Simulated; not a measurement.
# Hf3GeO8: the cell at several levels of theory

How does the equilibrium cell of Hf3GeO8 built on the tetragonal host prototype depend on the functional? It is relaxed with PBE, r2SCAN and PBEsol. This is a trial cell built on a prototype, not taken from a measured structure, and it needn't be the compound's ground state.

Code: an electronic-structure code. PAW datasets, plane waves, zero pressure. No spin polarisation and no zero-point or thermal motion; the cell was built from a prototype and may be hypothetical.

## (1) Starting point

This is the cell as the run starts from it, not yet at rest; its lengths are not the crystal's.

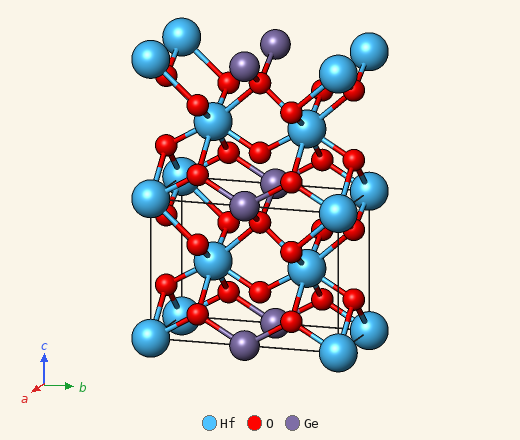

The structure, slightly off an axis: hafnium blue, oxygen red, germanium purple. 1×1×2 cells are drawn.

Structure file:

```cif
data_structure
_symmetry_space_group_name_H-M 'Pmm2'
_symmetry_Int_Tables_number 25
_cell_length_a 3.4246
_cell_length_b 6.8492
_cell_length_c 4.9779
_cell_angle_alpha 90.000
_cell_angle_beta 90.000
_cell_angle_gamma 90.000
_cell_volume 116.76
loop_
_atom_site_label
_atom_site_type_symbol
_atom_site_symmetry_multiplicity
_atom_site_Wyckoff_symbol
_atom_site_fract_x
_atom_site_fract_y
_atom_site_fract_z
_atom_site_occupancy
Hf1 Hf 2 h 0.50000 0.25000 0.50000 1
Hf2 Hf 1 a 0.00000 0.00000 0.00000 1
O1 O 1 c 0.50000 0.00000 0.30279 1
O2 O 2 g 0.00000 0.25000 0.19721 1
O3 O 2 g 0.00000 0.25000 0.69721 1
O4 O 1 c 0.50000 0.00000 0.80279 1
Ge1 Ge 1 b 0.00000 0.50000 0.00000 1
O5 O 1 d 0.50000 0.50000 0.30279 1
O6 O 1 d 0.50000 0.50000 0.80279 1
```

## (2) Relaxing with PBE

input.yaml reads:

```yaml
crystal:
  lattice:
    - [3.42459361, 0.0, 0.0]
    - [0.0, 6.84918721, 0.0]
    - [0.0, 0.0, 4.97791641]
  atoms:
    - { symbol: Hf, position: [0.5, 0.25, 0.5] }
    - { symbol: Hf, position: [0.0, 0.0, 0.0] }
    - { symbol: O, position: [0.5, 0.0, 0.30279212] }
    - { symbol: O, position: [0.0, 0.25, 0.19720788] }
    - { symbol: O, position: [0.0, 0.25, 0.69720788] }
    - { symbol: O, position: [0.5, 0.0, 0.80279212] }
    - { symbol: Hf, position: [0.5, 0.75, 0.5] }
    - { symbol: Ge, position: [0.0, 0.5, 0.0] }
    - { symbol: O, position: [0.5, 0.5, 0.30279212] }
    - { symbol: O, position: [0.0, 0.75, 0.19720788] }
    - { symbol: O, position: [0.0, 0.75, 0.69720788] }
    - { symbol: O, position: [0.5, 0.5, 0.80279212] }
kpoints:
  mp_grid: { grid: [6, 4, 6] }
hamiltonian:
  xc: pbe
scf:
  occupations: { method: fermi_dirac, width: 0.02 }
relax:
  f_tol: 0.005
  cell: {}
output:
  write_density: true
  write_potential: true
  elf: true
  volumetric_format: npy
```

The program printed:

```text
Engine: dft, x86_64-unknown-linux-gnu
Pseudopotentials: kind: paw
Pseudopotential: Hf, paw, valence charge 26, recommended cutoff 420 eV (normal), Hf.paw
Pseudopotential: O, paw, valence charge 6, recommended cutoff 420 eV (normal), O.paw
Pseudopotential: Ge, paw, valence charge 14, recommended cutoff 420 eV (normal), Ge.paw
Functional definition: PBE
  parameter kappa = 0.804
  parameter beta = 0.06672455060314922
  exchange = pbe_x(kappa = kappa, mu = beta*pi^2/3)
  correlation = pbe_c(beta = beta)
Crystal: 12 atoms, lattice volume = 116.760 Å³
Basis set: ecut = 420 eV, 2277 PW (Γ), exchange–correlation on 48×96×72 points (8 copies of the dense FFT grid, shifted against one another)
Bands: 84, of which v1, the nominal top of the filled ones, is band 70 counted from 1 (69 counted from 0)
Symmetry: 4 space group operations
Space group: Pmm2 (ITA 25), of the structure as read, at distance tolerance 4.9e-5 Å
k-points: 48 of 144 (time reversal used)
Non-local potential: Hf, projectors of the file, l = 0: 3, l = 1: 2, l = 2: 2, l = 3: 3
Non-local potential: O, projectors of the file, l = 0: 2, l = 1: 2, l = 2: 1
Non-local potential: Ge, projectors of the file, l = 0: 2, l = 1: 2, l = 2: 3, l = 3: 1
PAW form: soft (Blöchl's): semilocal exchange-correlation on the pseudo side does not see the compensation charge
PAW one-centre angular grid: Hf, 590 points (default); XC on 64 Gauss nodes
PAW one-centre angular grid: O, 110 points (default); XC on 64 Gauss nodes
PAW one-centre angular grid: Ge, 590 points (default); XC on 64 Gauss nodes
Initial density: superposition of atomic densities (neutral atoms: chi_scale 0, normalization atom), corrected by the library's trained network
Initial wavefunctions: pseudopotential atomic-orbital guess
Functional: x = pbe(κ = 0.804, μ = 0.2195149727645171), c = pbe(β = 0.06672455060314922)
SCF iter   1: F=—  HF=-56010.755722 eV  |F-HF|=—  |Δ(HF+E_count)|=         —  Δρ=5.68e-3  dr2=3.25e-2  ethr=1.77e-3  ⟨swp⟩=6.0  Hψ=12916  notcnv=0  defer=170
preconditioner: auto → Resta (q_TF=auto, 2.812 Å⁻¹)  ε∞=5.4  [insulator: Δε(μ)=2.032 eV  Ē_g=19.039 eV  σ=0.020 eV  W_gap=1.00  n_scr=44 (ndim 8)  ℏωp=39.8 eV  f_vac=0.042  D(μ)=0.00/eV (n_scr^D=0)  ε∞_Penn≈5.4]
SCF iter   2: F=—  HF=-56010.749950 eV  |F-HF|=—  |Δ(HF+E_count)|=   5.77e-3  Δρ=2.94e-3  dr2=6.18e-3  ethr=2.32e-5  ⟨swp⟩=2.0  Hψ=7415  notcnv=0  defer=336
SCF iter   3: F=—  HF=-56010.750112 eV  |F-HF|=—  |Δ(HF+E_count)|=   1.63e-4  Δρ=1.18e-3  dr2=1.84e-3  ethr=4.41e-6  ⟨swp⟩=2.0  Hψ=5598  notcnv=0  defer=336
SCF iter   4: F=—  HF=-56010.750299 eV  |F-HF|=—  |Δ(HF+E_count)|=   1.87e-4  Δρ=3.04e-4  dr2=1.03e-4  ethr=1.31e-6  ⟨swp⟩=2.0  Hψ=5919  notcnv=0  defer=336
SCF iter   5: F=—  HF=-56010.749260 eV  |F-HF|=—  |Δ(HF+E_count)|=   1.04e-3  Δρ=1.63e-4  dr2=2.99e-5  ethr=7.37e-8  ⟨swp⟩=2.0  Hψ=6480  notcnv=0  defer=336
SCF iter   6: F=—  HF=-56010.749477 eV  |F-HF|=—  |Δ(HF+E_count)|=   2.17e-4  Δρ=4.82e-5  dr2=2.79e-6  ethr=2.13e-8  ⟨swp⟩=2.0  Hψ=6480  notcnv=0  defer=336
SCF iter   7: F=—  HF=-56010.749478 eV  |F-HF|=—  |Δ(HF+E_count)|=   6.77e-7  Δρ=2.34e-5  dr2=5.62e-7  ethr=1.99e-9  ⟨swp⟩=2.0  Hψ=6252  notcnv=0  defer=336
SCF iter   8: F=-56010.749478 eV  HF=-56010.749478 eV  |F-HF|=2.57e-9  |Δ(HF+E_count)|=   1.99e-7  Δρ=9.04e-6  dr2=9.01e-8  ethr=7.14e-11  ⟨swp⟩=6.6  Hψ=28424  notcnv=0
SCF 1 converged in 8 iterations: F = -56010.749478 eV  dr2 = 9.01e-8
relax step   1: F+E_penalty+E_count = -56010.74947792 eV  Δ(F+E_penalty+E_count) = +0.000e0 eV  max|allowed force component| = 2.942e0 eV/Å  Δτ_max = 0.0000 Å  P = +36.045 GPa  Ω = 116.760 Å³  (8 SCF iters, dr2 threshold 1.00e-7 eV, accepted)
[... from here on, the SCF cycles and remarks between the steps are left out ...]
relax step   2: F+E_penalty+E_count = -56012.57864762 eV  Δ(F+E_penalty+E_count) = -1.829e0 eV  max|allowed force component| = 1.304e0 eV/Å  Δτ_max = 0.1250 Å  P = +0.284 GPa  Ω = 130.498 Å³  energy of the carried Pulay correction = -7.001e-2 eV  (10 SCF iters, dr2 threshold 1.20e-6 eV, accepted)
relax step   3: F+E_penalty+E_count = -56012.73186913 eV  Δ(F+E_penalty+E_count) = -1.532e-1 eV  max|allowed force component| = 8.772e-1 eV/Å  Δτ_max = 0.0773 Å  P = -1.456 GPa  Ω = 132.034 Å³  energy of the carried Pulay correction = -7.736e-2 eV  (7 SCF iters, dr2 threshold 1.20e-6 eV, accepted)
relax step   4: F+E_penalty+E_count = -56012.76780274 eV  Δ(F+E_penalty+E_count) = -3.593e-2 eV  max|allowed force component| = 1.802e0 eV/Å  Δτ_max = 0.1905 Å  P = +1.758 GPa  Ω = 133.205 Å³  energy of the carried Pulay correction = -8.290e-2 eV  (8 SCF iters, dr2 threshold 1.20e-6 eV, accepted)
relax step   5: F+E_penalty+E_count = -56012.86946881 eV  Δ(F+E_penalty+E_count) = -1.017e-1 eV  max|allowed force component| = 9.327e-1 eV/Å  Δτ_max = 0.0993 Å  P = +1.129 GPa  Ω = 133.007 Å³  energy of the carried Pulay correction = -8.197e-2 eV  (8 SCF iters, dr2 threshold 1.20e-6 eV, accepted)
relax step   6: F+E_penalty+E_count = -56012.90648125 eV  Δ(F+E_penalty+E_count) = -3.701e-2 eV  max|allowed force component| = 2.661e-1 eV/Å  Δτ_max = 0.0495 Å  P = -0.801 GPa  Ω = 133.689 Å³  energy of the carried Pulay correction = -8.518e-2 eV  (7 SCF iters, dr2 threshold 1.20e-6 eV, accepted)
relax step   7: F+E_penalty+E_count = -56012.92072949 eV  Δ(F+E_penalty+E_count) = -1.425e-2 eV  max|allowed force component| = 3.860e-2 eV/Å  Δτ_max = 0.0326 Å  P = +0.123 GPa  Ω = 133.477 Å³  energy of the carried Pulay correction = -8.418e-2 eV  (6 SCF iters, dr2 threshold 1.20e-6 eV, accepted)
relax step   8: F+E_penalty+E_count = -56012.92084464 eV  Δ(F+E_penalty+E_count) = -1.152e-4 eV  max|allowed force component| = 2.390e-2 eV/Å  Δτ_max = 0.0063 Å  P = +0.039 GPa  Ω = 133.579 Å³  energy of the carried Pulay correction = -8.466e-2 eV  (5 SCF iters, dr2 threshold 1.71e-7 eV, accepted)
relax step   9: F+E_penalty+E_count = -56012.92091938 eV  Δ(F+E_penalty+E_count) = -7.474e-5 eV  max|allowed force component| = 1.865e-2 eV/Å  Δτ_max = 0.0071 Å  P = +0.021 GPa  Ω = 133.618 Å³  energy of the carried Pulay correction = -8.484e-2 eV  (7 SCF iters, dr2 threshold 3.84e-8 eV, accepted)
relax step  10: F+E_penalty+E_count = -56012.92084093 eV  Δ(F+E_penalty+E_count) = +7.846e-5 eV  max|allowed force component| = 3.835e-3 eV/Å  Δτ_max = 0.0023 Å  P = -0.005 GPa  Ω = 133.648 Å³  energy of the carried Pulay correction = -8.498e-2 eV  (6 SCF iters, dr2 threshold 2.17e-8 eV, accepted)
relax step  11: F+E_penalty+E_count = -56013.10912702 eV  Δ(F+E_penalty+E_count) = -1.883e-1 eV  max|allowed force component| = 9.492e-3 eV/Å  Δτ_max = 0.0000 Å  P = +2.033 GPa  Ω = 133.648 Å³  stress off target by 2.77e0 GPa  SCF on the basis re-selected at this cell (its energy is not comparable with the rows above)  (10 SCF iters)
relax step  12: F+E_penalty+E_count = -56013.11301977 eV  Δ(F+E_penalty+E_count) = -3.893e-3 eV  max|allowed force component| = 6.133e-2 eV/Å  Δτ_max = 0.0188 Å  P = -0.266 GPa  Ω = 135.483 Å³  energy of the carried Pulay correction = -9.196e-3 eV  (7 SCF iters, dr2 threshold 1.20e-6 eV, accepted)
relax step  13: F+E_penalty+E_count = -56013.11280973 eV  Δ(F+E_penalty+E_count) = +2.100e-4 eV  max|allowed force component| = 4.557e-2 eV/Å  Δτ_max = 0.0146 Å  P = +0.018 GPa  Ω = 135.693 Å³  energy of the carried Pulay correction = -1.032e-2 eV  (6 SCF iters, dr2 threshold 7.75e-7 eV, accepted)
relax step  14: F+E_penalty+E_count = -56013.11390085 eV  Δ(F+E_penalty+E_count) = -1.091e-3 eV  max|allowed force component| = 1.999e-2 eV/Å  Δτ_max = 0.0054 Å  P = +0.032 GPa  Ω = 135.556 Å³  energy of the carried Pulay correction = -9.593e-3 eV  (6 SCF iters, dr2 threshold 1.30e-7 eV, accepted)
relax step  15: F+E_penalty+E_count = -56013.11387406 eV  Δ(F+E_penalty+E_count) = +2.679e-5 eV  max|allowed force component| = 1.220e-2 eV/Å  Δτ_max = 0.0025 Å  P = +0.001 GPa  Ω = 135.573 Å³  energy of the carried Pulay correction = -9.677e-3 eV  (6 SCF iters, dr2 threshold 3.68e-8 eV, accepted)
relax step  16: F+E_penalty+E_count = -56013.11388568 eV  Δ(F+E_penalty+E_count) = -1.162e-5 eV  max|allowed force component| = 6.777e-3 eV/Å  Δτ_max = 0.0009 Å  P = -0.005 GPa  Ω = 135.574 Å³  energy of the carried Pulay correction = -9.682e-3 eV  (6 SCF iters, dr2 threshold 9.31e-9 eV, accepted)
relax step  17: F+E_penalty+E_count = -56013.11390949 eV  Δ(F+E_penalty+E_count) = -2.382e-5 eV  max|allowed force component| = 1.757e-3 eV/Å  Δτ_max = 0.0008 Å  P = +0.004 GPa  Ω = 135.570 Å³  energy of the carried Pulay correction = -9.662e-3 eV  (6 SCF iters, dr2 threshold 2.87e-9 eV, accepted)
relax step  18: F+E_penalty+E_count = -56013.12392725 eV  Δ(F+E_penalty+E_count) = -1.002e-2 eV  max|allowed force component| = 1.538e-3 eV/Å  Δτ_max = 0.0000 Å  P = +0.029 GPa  Ω = 135.570 Å³  stress off target by 9.15e-2 GPa  SCF on the basis re-selected at this cell (its energy is not comparable with the rows above)  (7 SCF iters)
relax step  19: F+E_penalty+E_count = -56013.12375891 eV  Δ(F+E_penalty+E_count) = +1.683e-4 eV  max|allowed force component| = 2.032e-3 eV/Å  Δτ_max = 0.0004 Å  P = -0.004 GPa  Ω = 135.609 Å³  energy of the carried Pulay correction = -1.841e-4 eV  (5 SCF iters, dr2 threshold 2.09e-8 eV, accepted)
relax step  20: F+E_penalty+E_count = -56013.12387793 eV  Δ(F+E_penalty+E_count) = -1.190e-4 eV  max|allowed force component| = 2.043e-3 eV/Å  Δτ_max = 0.0000 Å  P = -0.003 GPa  Ω = 135.609 Å³  stress off target by 5.39e-3 GPa  SCF on the basis re-selected at this cell (its energy is not comparable with the rows above)  (6 SCF iters)
basis re-selected at this cell: Δ(F+E_penalty+E_count) = -1.190e-4 eV, ΔP = +0.000 GPa vs the last step (what re-selecting the basis moved, of the pressure what is left beyond the Pulay correction that the steps carried, after the strain that the cell walked since its last selection, with what the two solves' SCF thresholds leave and, on support functions, any second-order correction that the steps lacked; it is no measure of the basis error at this ecutwfc). This SCF's stress stands 5.39e-3 GPa from its target on what of the cell is left free (relax.cell.stress_tol is 5.00e-2 GPa) and its largest allowed force component is 2.04e-3 eV/Å (relax.f_tol is 5.00e-3 eV/Å): within both
SCF converged after 6 iterations
Free energy (F): -56013.123878 eV
Harris-Foulkes:  -56013.123878 eV  (|F-HF|=1.46e-11)
Internal energy: -56013.123878 eV  (E = F + TS)
E sigma→0 (E₀):  -56013.123878 eV
Fermi energy:    13.791469 eV
--- Per-component energies (eV) ---
  E_band       = -160.994174
  E_kinetic    = 2775.352529
  E_local      = -21465.918324  (includes V_loc(G=0)·N_el)
  E_nonlocal   = -2921.553308
  E_hartree    = 9698.908007
  E_xc         = -1564.009288
  E_vxc        = -1614.366442  (∫ρ·V_xc dr)
  E_paw        = -24071.343128  (= ΣΔE_a)
  E_vpaw       = 3667.654887  (= ΣTr[D̂ρ^β])
  E_aug_tail   = 0.020127  (compensation charges beyond the density's cutoff)
  E_ewald      = -18464.580493
  E_smearing   = -0.000000  (= −TS)
  E_closure    = -0.000000  (closes the sum)
  Σ components = -56013.123878   (vs F -56013.123878, Δ=0.00e0)
--- Forces (eV/Å), atoms counted from 1 ---
  atom   1  Hf     0.00000000     0.00164704    -0.00204286
  atom   2  Hf     0.00000000     0.00000000     0.00056491
  atom   3  O     -0.00000000    -0.00000000    -0.00043322
  atom   4  O      0.00000000     0.00015288    -0.00027849
  atom   5  O      0.00000000    -0.00040266    -0.00003111
  atom   6  O      0.00000000    -0.00000000     0.00121388
  atom   7  Hf     0.00000000    -0.00164704    -0.00204286
  atom   8  Ge    -0.00000000     0.00000000     0.00197582
  atom   9  O      0.00000000    -0.00000000     0.00177613
  atom  10  O     -0.00000000    -0.00015288    -0.00027849
  atom  11  O     -0.00000000     0.00040266    -0.00003111
  atom  12  O     -0.00000000     0.00000000    -0.00039124
  max |Σ_I F_I| component: 1.36e-6 eV/Å
--- Stress (GPa, compression-positive) ---
        0.000004      -0.000000       0.000000
       -0.000000      -0.005394      -0.000000
        0.000000      -0.000000      -0.004891
  P = ⅓ Tr σ = -0.0034 GPa (-0.034 kbar)
--- Band table (eV; the first three rows and the last of 48) ---
  k-point 0: bands = ["-47.9358", "-47.3902", "-47.3843", "-16.7789", "-16.6353", "-16.5471", "-16.4078", "-16.2309", "-16.2183", "-16.0642", "-16.0637", "-16.0511", "-11.3571", "-11.3434", "-11.3237", "-11.3073", "-11.1484", "-5.6607", "-4.4491", "-4.3496", "-3.7352", "-3.6119", "-3.5611", "-3.4721", "-3.0289", "2.1721", "2.1757", "2.1770", "2.2021", "2.2027", "2.2242", "2.2527", "2.7227", "2.7410", "2.7420", "2.7445", "2.7451", "2.7588", "2.7690", "2.7697", "2.7716", "2.7801", "2.7837", "2.8010", "2.8014", "2.8626", "6.3410", "7.5066", "7.8888", "8.1531", "8.4065", "8.6378", "8.9362", "9.1514", "9.2752", "9.7943", "9.9465", "10.3554", "10.5091", "10.9803", "11.2222", "11.2309", "11.3843", "11.4935", "11.5313", "11.9547", "12.0528", "12.5378", "12.6073", "12.7713", "14.7569", "17.7899", "17.8057", "18.1624", "18.5353", "18.6119", "18.9288", "18.9976", "19.8084", "20.3581", "20.5605", "20.8686", "21.0836", "21.7758"]
[... 3 lines left out ...]
--- Relaxed structure (17 steps of the walk, 17 accepted, 3 SCFs on fresh bases) ---
  F+E_penalty+E_count = -56013.12387793 eV   max|allowed force component| = 2.043e-3 eV/Å   (the final SCF, on the basis selected at the relaxed cell)
  cell:  # Å, volume = 135.6086 Å³
    - [3.536656044933547, -1.3489500828958798e-17, 1.2865989641557145e-32]
    - [-2.6979001618527518e-17, 7.111072827004249, -2.83380695722815e-33]
    - [1.8701728806764118e-32, -2.0595807535472772e-33, 5.392118208549587]
  atoms:
    - { symbol: Hf, position: [0.5, 0.2455812627218564, 0.49850067706616996] }
    - { symbol: Hf, position: [-1.4200951408570568e-33, -1.5829647215694628e-20, -0.017472679175336864] }
    - { symbol: O, position: [0.5, -1.5829647215694197e-20, 0.2872431675055023] }
    - { symbol: O, position: [-1.988268947705425e-18, 0.26790873461014414, 0.16904845107838] }
    - { symbol: O, position: [1.4715971542681509e-18, 0.23674503118944437, 0.6794756152565079] }
    - { symbol: O, position: [0.5, -1.582964721569405e-20, 0.7980680686033488] }
    - { symbol: Hf, position: [0.5, 0.7544187372781436, 0.49850067706616996] }
    - { symbol: Ge, position: [-2.417254710214244e-33, 0.5, 0.020071745825164078] }
    - { symbol: O, position: [0.5, 0.5, 0.3585979763580356] }
    - { symbol: O, position: [1.9882689477054247e-18, 0.7320912653898558, 0.16904845107838] }
    - { symbol: O, position: [-1.4715971542681445e-18, 0.7632549688105559, 0.6794756152565079] }
    - { symbol: O, position: [0.5, 0.5, 0.8594422340811698] }
```

Wall time 33 s (1 × NVIDIA H100 80GB HBM3 with 2 threads of AMD EPYC 7R13 (Zen 3), shared host); peak host memory 1.4 GiB.

The steps:

| step | energy change (meV/atom) | largest force (eV/Å) | pressure (GPa) | volume (Å³/atom) |
| --- | --- | --- | --- | --- |
| 1 | 0.0 | 2.9416 | 36.05 | 9.730 |
| 2 | -152.4 | 1.3040 | 0.28 | 10.875 |
| 3 | -165.2 | 0.8772 | -1.46 | 11.003 |
| 4 | -168.2 | 1.8018 | 1.76 | 11.100 |
| 5 | -176.7 | 0.9327 | 1.13 | 11.084 |
| 6 | -179.8 | 0.2661 | -0.80 | 11.141 |
| 7 | -180.9 | 0.0386 | 0.12 | 11.123 |
| 8 | -180.9 | 0.0239 | 0.04 | 11.132 |
| 9 | -181.0 | 0.0186 | 0.02 | 11.135 |
| 10 | -180.9 | 0.0038 | -0.01 | 11.137 |
| 11 | -196.6 | 0.0095 | 2.03 | 11.137 |
| 12 | -197.0 | 0.0613 | -0.27 | 11.290 |
| 13 | -196.9 | 0.0456 | 0.02 | 11.308 |
| 14 | -197.0 | 0.0200 | 0.03 | 11.296 |
| 15 | -197.0 | 0.0122 | 0.00 | 11.298 |
| 16 | -197.0 | 0.0068 | 0.00 | 11.298 |
| 17 | -197.0 | 0.0018 | 0.00 | 11.297 |
| 18 | -197.9 | 0.0015 | 0.03 | 11.297 |
| 19 | -197.9 | 0.0020 | 0.00 | 11.301 |
| 20 | -197.9 | 0.0020 | 0.00 | 11.301 |

Steps 11, 18 solve the same cell on a plane-wave basis chosen anew, so the energy can jump there without a move.

The table lists every geometry solved, with passes on a fresh basis, whose energies don't compare exactly with the rows above.

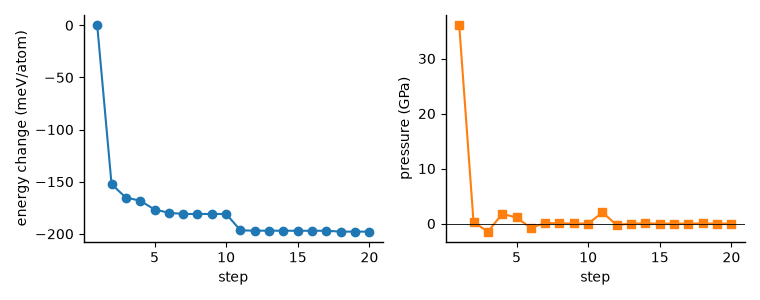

Energy (left) and pressure (right) by step.

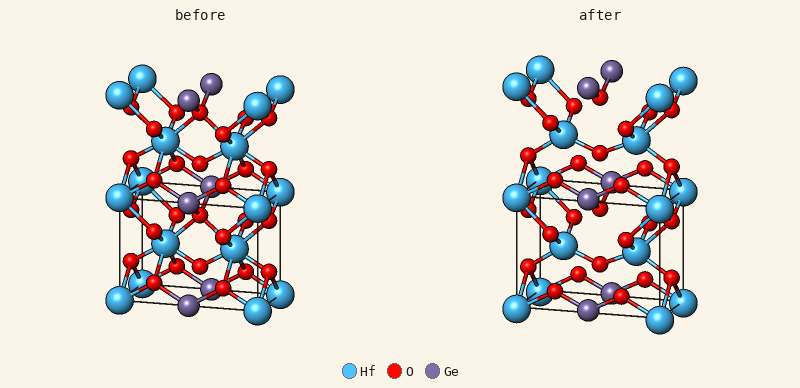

The cell before (left) and after (right), drawn at the same scale.

|  | before | after | change |
| --- | --- | --- | --- |
| a (Å) | 3.425 | 3.537 | +3.27 % |
| b (Å) | 6.849 | 7.111 | +3.82 % |
| c (Å) | 4.978 | 5.392 | +8.32 % |
| volume (Å³/atom) | 9.730 | 11.301 | +16.14 % |
| shortest distance (Å) | 1.974 | 1.836 | -7.00 % |
| space group | Pmm2 | Pmm2 | same |

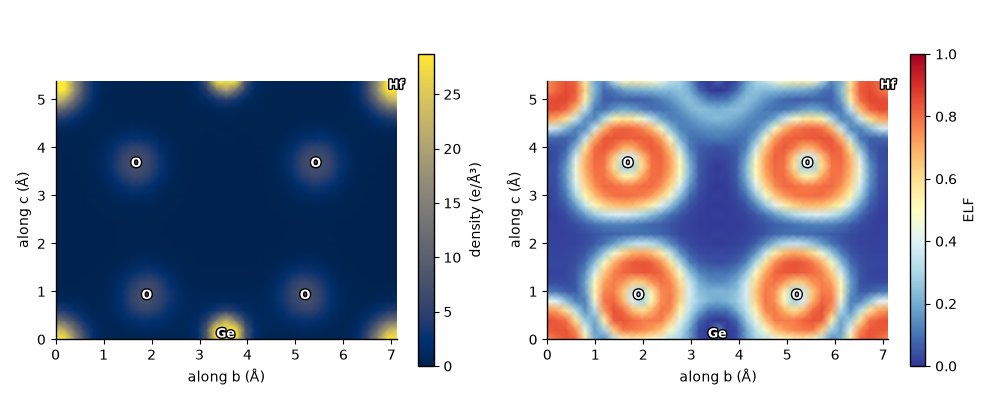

Density (left) and ELF (right) in a lattice plane of the grid's cell (edges 7.11 and 5.39 Å, at 0.000 of the third edge), which holds Hf and O and Ge. Only atoms in the plane are labelled; the density scale stops at 28.71 e/Å³. Both are smooth fields of the valence electrons: close to the nuclei they are not physical.

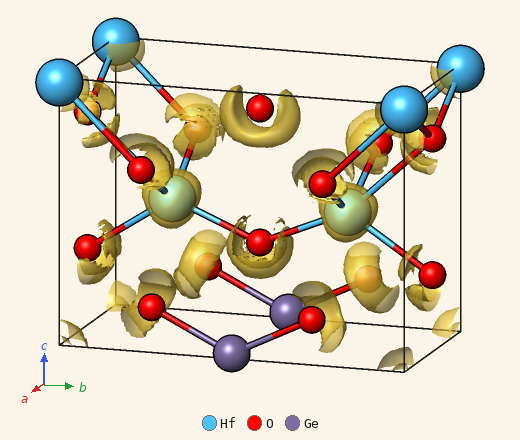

Surface of ELF = 0.82, drawn in one cell.

Maxima of ELF outside the ion cores: 0.88 in the shell around O, 0.6 Å from O.

(Part 1 of 3 ends here.)
